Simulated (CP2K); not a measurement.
**C2H4F− (SMILES C[CH-]F) at GFN1-xTB**

What is the energy difference between two shapes of C2H4F− at GFN1-xTB? 

Program for the calculation: CP2K 2026.2.

1 further run of the same task is left out (set aside as unsound or not needed).

### Step 1. The molecule

The species is C2H4F− (7 atoms), meant as a singlet with charge -1. As SMILES, `C[CH-]F`. The coordinates come from a GFN2-xTB relaxation.

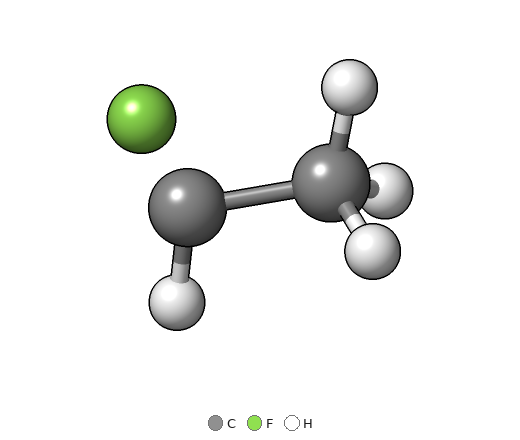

Viewed from a chosen angle; carbon grey, fluorine green, hydrogen white.

### Step 2. Energy and forces at GFN1-xTB

Input file molecule.xyz:

```xyz
7

C     -0.493040     0.360290    -0.091850
C      0.969020    -0.047280     0.128740
F      0.898020    -1.118910     1.193240
H     -1.211500    -0.457090    -0.321760
H     -0.527430     1.067250    -0.930470
H     -0.880610     0.878910     0.794150
H      1.245550    -0.683170    -0.772050
```

Input file gas.inp:

```
&GLOBAL
  PROJECT gas
  RUN_TYPE ENERGY_FORCE
  PRINT_LEVEL MEDIUM
&END GLOBAL

&FORCE_EVAL
  METHOD QS
  &DFT
    CHARGE -1
    &QS
      METHOD XTB
      EPS_DEFAULT 1.0E-10
      &XTB
        GFN_TYPE 1
        CHECK_ATOMIC_CHARGES F
      &END XTB
    &END QS
    &POISSON
      PERIODIC NONE
      POISSON_SOLVER ANALYTIC
    &END POISSON
    &SCF
      SCF_GUESS ATOMIC
      EPS_SCF 1.0E-07
      MAX_SCF 40
      &OT
        MINIMIZER DIIS
        PRECONDITIONER FULL_ALL
      &END OT
      &OUTER_SCF
        EPS_SCF 1.0E-07
        MAX_SCF 10
      &END OUTER_SCF
    &END SCF
    &PRINT
      &MOMENTS
        PERIODIC F
        REFERENCE COM
        MAX_MOMENT 1
      &END MOMENTS
      &MO_CUBES
        NLUMO 3
        NHOMO -1
        WRITE_CUBE F
      &END MO_CUBES
      &HIRSHFELD OFF
      &END HIRSHFELD
    &END PRINT
  &END DFT
  &SUBSYS
    &CELL
      ABC 18.5 18.2 18.1
      PERIODIC NONE
    &END CELL
    &TOPOLOGY
      COORD_FILE_NAME molecule.xyz
      COORD_FILE_FORMAT XYZ
      &CENTER_COORDINATES
      &END CENTER_COORDINATES
    &END TOPOLOGY
  &END SUBSYS
  &PRINT
    &FORCES ON
    &END FORCES
  &END PRINT
&END FORCE_EVAL
```

Launch:

```sh
OMP_NUM_THREADS=1 cp2k.psmp -i gas.inp > gas.out 2>&1
```

Log (excerpt; [...] marks lines left out):

```text
CP2K| version string:                                       CP2K version 2026.2
[...]
 GLOBAL| Method name                                                        CP2K
[...]
 GLOBAL| Run type                                                   ENERGY_FORCE
[...]
                             - Atoms:                                          7
[...]
                             - Spherical basis functions:                     20
[...]
 Number of electrons:                                                         20
[...]
     1 OT DIIS     0.15E+00    0.0     0.04833517       -11.6203538732 -1.16E+01
[...]
     9 OT DIIS     0.15E+00    0.0     0.00000006       -11.6560995350 -9.18E-12
  *** SCF run converged in     9 steps ***
[...]
 TB_DIPOLE| Moment [Debye]         -0.66356993       0.55087646       0.06505435
 TB_DIPOLE| Derivative [a.u.]       0.00000000       0.00000000       0.00000000
[...]
 ENERGY| Total FORCE_EVAL ( QS ) energy [hartree]            -11.656099535048405
 FORCES| Atomic forces [hartree/bohr]
 FORCES|   Atom     x               y               z               |f|
 FORCES|      1 -6.82753743E-04 -4.09731919E-04  1.68413726E-03   1.86288787E-03
 FORCES|      2 -3.05751646E-03 -1.45609379E-02 -1.83628608E-03   1.49913731E-02
 FORCES|      3 -7.50871200E-05  8.80694263E-03 -7.19815750E-03   1.13745922E-02
 FORCES|      4  2.72094315E-03 -5.22575730E-04  5.40243294E-05   2.77119752E-03
 FORCES|      5  9.00283420E-04  3.78561918E-04  5.49476687E-04   1.12059984E-03
 FORCES|      6  9.94838213E-04  5.50257054E-04 -1.41175083E-04   1.14560739E-03
 FORCES|      7 -8.00707465E-04  5.75748395E-03  6.88798039E-03   9.01299217E-03
 FORCES| Sum    -4.66206934E-18 -2.29850861E-16  2.60208521E-18
 FORCES| Total atomic force                                       2.29912861E-16
[...]
```

Wall time 0.6 s (1 thread of Arm Neoverse N1, shared host); peak memory 0.15 GiB.

### Step 3. The distorted shape, same level

Input file molecule.xyz:

```xyz
7

C     -0.517114     0.285280    -0.029480
C      0.915798    -0.046094     0.116684
F      0.925482    -1.093054     1.214528
H     -1.224152    -0.480475    -0.396589
H     -0.465742     1.049803    -0.952687
H     -0.927358     0.893593     0.693098
H      1.348628    -0.658834    -0.763840
```

Input file run.inp:

```
&GLOBAL
   PROJECT run
   RUN_TYPE ENERGY_FORCE
   PRINT_LEVEL MEDIUM
&END GLOBAL

&FORCE_EVAL
   METHOD Quickstep
   &DFT
      CHARGE -1
      MULTIPLICITY 1
      &QS
         METHOD XTB
         EPS_DEFAULT 1.0E-10
         &XTB
            GFN_TYPE 1
            CHECK_ATOMIC_CHARGES F
         &END XTB
      &END QS
      &POISSON
         PERIODIC NONE
         POISSON_SOLVER ANALYTIC
      &END POISSON
      &SCF
         SCF_GUESS ATOMIC
         EPS_SCF 1.0E-07
         MAX_SCF 40
         &OT ON
            MINIMIZER DIIS
            PRECONDITIONER FULL_ALL
         &END OT
         &OUTER_SCF
            EPS_SCF 1.0E-07
            MAX_SCF 10
         &END OUTER_SCF
      &END SCF
      &PRINT
         &MOMENTS
            PERIODIC F
            REFERENCE COM
            MAX_MOMENT 1
         &END MOMENTS
         &MO_CUBES
            NLUMO 3
            NHOMO -1
            WRITE_CUBE F
         &END MO_CUBES
         &HIRSHFELD OFF
         &END HIRSHFELD
      &END PRINT
   &END DFT
   &SUBSYS
      &CELL
         ABC [angstrom] 18.6 18.1 18.2
         PERIODIC NONE
      &END CELL
      &TOPOLOGY
         COORD_FILE_NAME molecule.xyz
         COORD_FILE_FORMAT XYZ
         &CENTER_COORDINATES
         &END CENTER_COORDINATES
      &END TOPOLOGY
   &END SUBSYS
   &PRINT
      &FORCES ON
      &END FORCES
   &END PRINT
&END FORCE_EVAL
```

Launch:

```sh
OMP_NUM_THREADS=1 cp2k.psmp -i run.inp > run.out 2>&1
```

Log (excerpt; [...] marks lines left out):

```text
CP2K| version string:                                       CP2K version 2026.2
[...]
 GLOBAL| Method name                                                        CP2K
[...]
 GLOBAL| Run type                                                   ENERGY_FORCE
[...]
                             - Atoms:                                          7
[...]
                             - Spherical basis functions:                     20
[...]
 Number of electrons:                                                         20
[...]
     1 OT DIIS     0.15E+00    0.0     0.04981402       -11.6041039782 -1.16E+01
[...]
    10 OT DIIS     0.15E+00    0.0     0.00000003       -11.6416208387 -3.61E-13
  *** SCF run converged in    10 steps ***
[...]
 TB_DIPOLE| Moment [Debye]         -0.80481780       0.51999174       0.21891772
 TB_DIPOLE| Derivative [a.u.]       0.00000000       0.00000000       0.00000000
[...]
 ENERGY| Total FORCE_EVAL ( QS ) energy [hartree]            -11.641620838721543
 FORCES| Atomic forces [hartree/bohr]
 FORCES|   Atom     x               y               z               |f|
 FORCES|      1  8.83572798E-03  2.00356683E-02 -9.65522509E-02   9.90042184E-02
 FORCES|      2  3.14697709E-02 -1.96887581E-02  1.37772283E-02   3.95955262E-02
 FORCES|      3  2.65283876E-03  3.65692854E-03 -5.42108555E-03   7.05682991E-03
 FORCES|      4 -4.38790491E-03 -6.10085780E-03  7.06938212E-03   1.03174774E-02
 FORCES|      5 -4.91591646E-03 -2.43842161E-02  2.62962846E-02   3.61973868E-02
 FORCES|      6 -1.65362613E-02  1.66573558E-02  4.21363652E-02   4.82326519E-02
 FORCES|      7 -1.71182550E-02  9.82387942E-03  1.26940763E-02   2.34666324E-02
 FORCES| Sum     2.01227923E-16  1.21430643E-17 -2.94902991E-17
 FORCES| Total atomic force                                       2.03739561E-16
[...]
```

It took 0.58 s on 1 thread of Arm Neoverse N1, shared host; peak memory 0.15 GiB.

### Step 4. Results

Level: GFN1-xTB.

| quantity | value |
| --- | --- |
| first shape: total energy | -11.65610 Eh |
| first shape: HOMO energy | -2.09 eV |
| first shape: dispersion energy | -3.10 kJ/mol |
| first shape: largest force on an atom | 0.771 eV/Å |
| distorted shape: total energy | -11.64162 Eh |
| distorted shape: HOMO energy | -1.94 eV |
| distorted shape: dispersion energy | -3.10 kJ/mol |
| distorted shape: largest force on an atom | 5.091 eV/Å |
| energy change with the atoms displaced | 0.394 eV |

**Reading.** With the atoms displaced the energy rises by 0.39 eV (38.0 kJ/mol). The first shape isn't relaxed at this level, so the change isn't measured from a minimum. The largest force (first shape) is 0.77 eV/Å: the shape isn't a stationary point for this species at this level.
